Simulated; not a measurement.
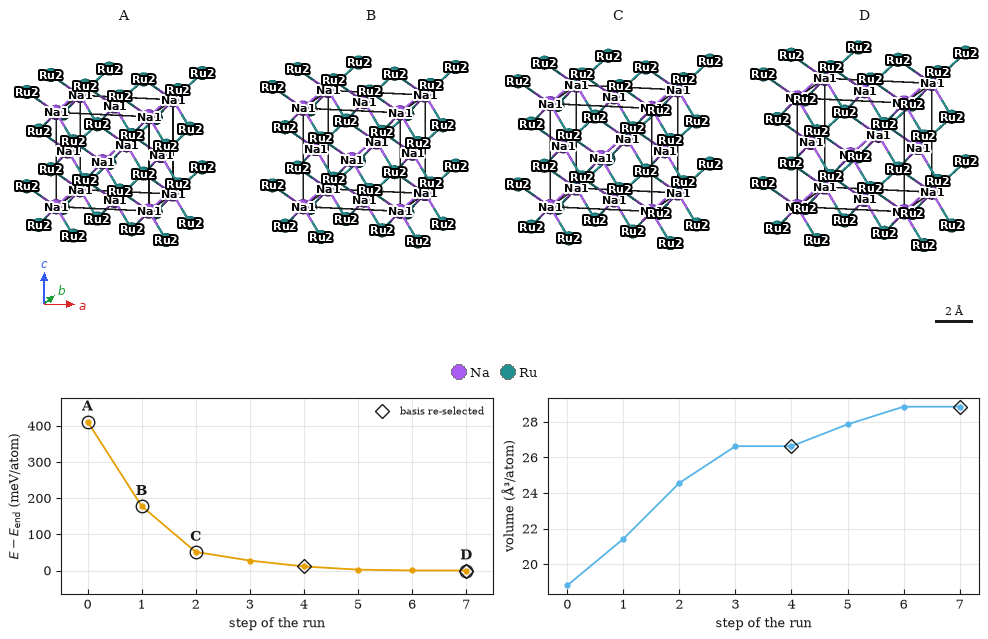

Frames of a relaxation of a crystal of NaRu (built on the zinc blende_216 type) (coarse preliminary run), marked on the history of the run. A ball-and-stick model of the conventional cell (4 times the calculation's cell), seen slightly off an axis. Lengths and directions refer to the drawn axes.

Case: zinc blende type (F-43m, No. 216).

Computed with an electronic-structure code, DFT PBE, scalar-relativistic, plane waves, PAW.

Input file:
```yaml
crystal:
  lattice:
    - [0.0, 2.6595257576, 2.6595257576]
    - [2.6595257576, 0.0, 2.6595257576]
    - [2.6595257576, 2.6595257576, 0.0]
  atoms:
    - { symbol: Na, position: [0.0, 0.0, 0.0] }
    - { symbol: Ru, position: [0.75, 0.75, 0.75] }
basis:
  ecutwfc: 420
kpoints:
  mp_grid: { grid: [6, 6, 6] }
hamiltonian:
  xc: pbe
scf:
  occupations: { method: gaussian, width: 0.1 }
  lower_state_search: "off"
output:
  forces: true
  stress: true
  eigenvalues: true
relax:
  adjacent_minimum: "off"
  f_tol: 0.04
  max_steps: 70
  cell: { stress_tol: 0.4 }
```

Command:
```bash
dft run input.yaml --threads 1 --pin off --max-ram 2560MiB --backend cpu --events-out ev --progress --plain --runs-dir out
```

Question: Describe the path.

Answer: The atoms keep their places relative to the cell (all moves are under 0.005 Å). The drawn cell changes as follows: a = b = c 5.319 → 6.134 Å (+15.3 %); the volume changes by +53.4 %. Some distances before and after: Na1–Ru2 2.303 → 2.656 Å. The space group stays F-43m (No. 216). Over 5 accepted moves (7 points after the start) the energy falls by 412 meV per atom. All forces vanish by symmetry, so only the cell relaxes. Pressure: 19.59 GPa at the start and 0.05 GPa at the end. At 2 points the geometry stayed and the basis and grid were re-selected for the new cell (energy shift of 16.3 meV per atom at most each time). Cost: 13 s on 1 thread of Intel(R) Xeon(R) Platinum 8488C (Sapphire Rapids), with other jobs on the host, peak memory 0.35 GiB. From step 0 to 1: volume +13.9 %, energy −234 meV per atom. From step 1 to 2: volume +14.7 %, energy −127 meV per atom. From step 2 to 7: volume +17.4 %, energy −51.4 meV per atom.
